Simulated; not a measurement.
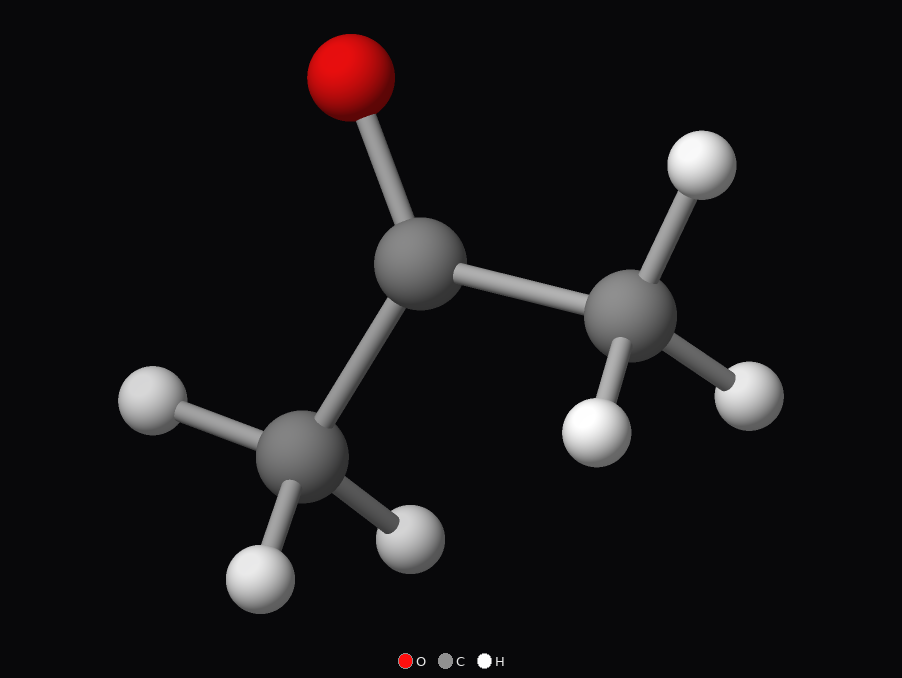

Ball-and-stick drawing of a structure.

Computed geometry: PBE0-D4/def2-TZVP optimisation.

Description:

It has 10 atoms: 3 carbon, 6 hydrogen and 1 oxygen (C₃H₆O). This geometry has C2v symmetry. Coordination: 1 C trigonal planar; 2 C tetrahedral.

More results for the same structure follow; atom numbers are the same in all pictures, views and colours differ.

Electronic properties

Level of theory: RKS PBE-D4/def2-TZVPP.

Give the dispersion correction at this level.

−14.0 kJ/mol.

Dipole moment

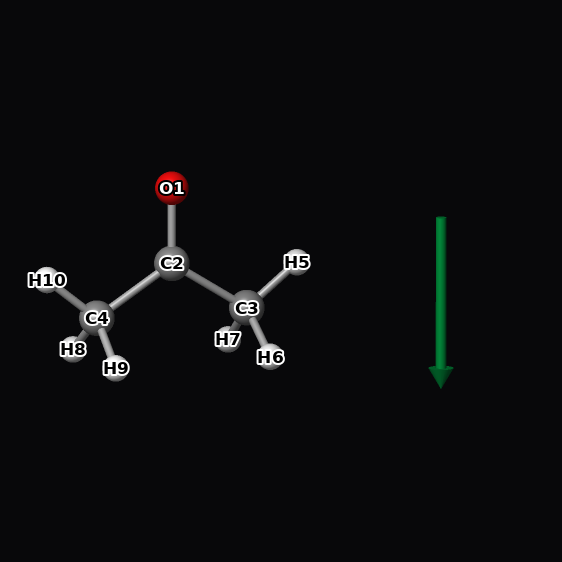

The arrow beside the molecule shows the direction of the dipole moment, from the negative to the positive end (its length means nothing). Level of theory: RKS PBE0-D4/def2-TZVP.

Estimate the dipole moment.

3.00 D; it points from the side of O1 to the side of H6, H7, H8, H9 (the outermost atoms at the two ends).

Charges

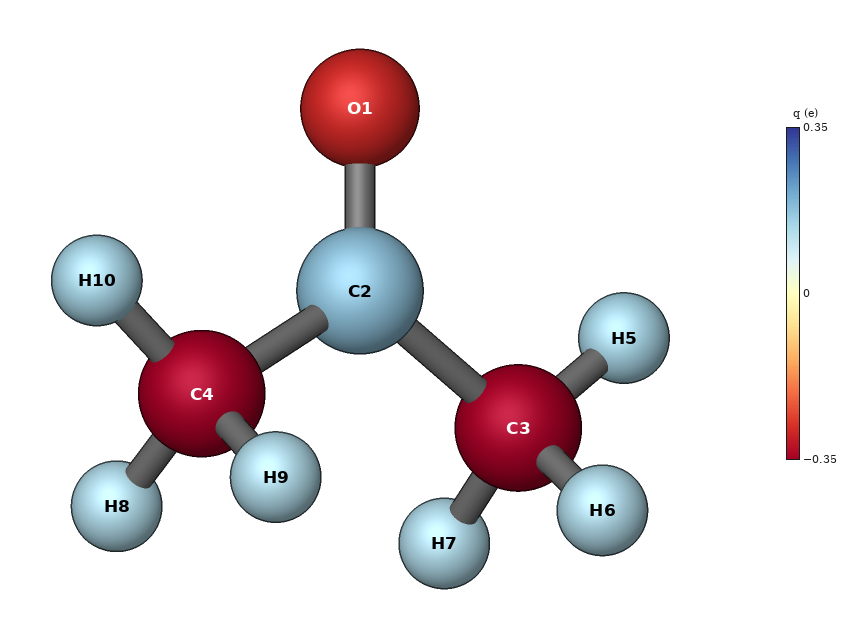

Atoms are coloured by their Mulliken charges. Method: RKS PBE0-D4/def2-TZVP.

Give the Mulliken charges atom by atom.

```json
{"atom": "O1", "value (e)": "−0.29"}
{"atom": "C2", "value (e)": "0.17"}
{"atom": "C3", "value (e)": "−0.34"}
{"atom": "C4", "value (e)": "−0.34"}
{"atom": "H5", "value (e)": "0.14"}
{"atom": "H6", "value (e)": "0.13"}
{"atom": "H7", "value (e)": "0.13"}
{"atom": "H8", "value (e)": "0.13"}
{"atom": "H9", "value (e)": "0.13"}
{"atom": "H10", "value (e)": "0.14"}
```

Mulliken values depend strongly on the basis set and can even reverse the polarity of a bond.

Wall-clock times with 10 atoms in the input: PBE-D4/def2-TZVPP, 0.97 s on 4 threads; PBE0-D4/def2-TZVP relaxation, 7.5 s on one NVIDIA H100 GPU, with 4 threads; PBE0-D4/def2-TZVP vibrational analysis, 48 s on one NVIDIA H100 GPU, with 4 threads. They ran on 4 threads of AMD EPYC 7R13, plus one NVIDIA H100 GPU for 2 of the runs. The times give a sense of scale, and aren't a controlled comparison. The hosts and some GPUs were shared, so the times are rough. The program was a development build.
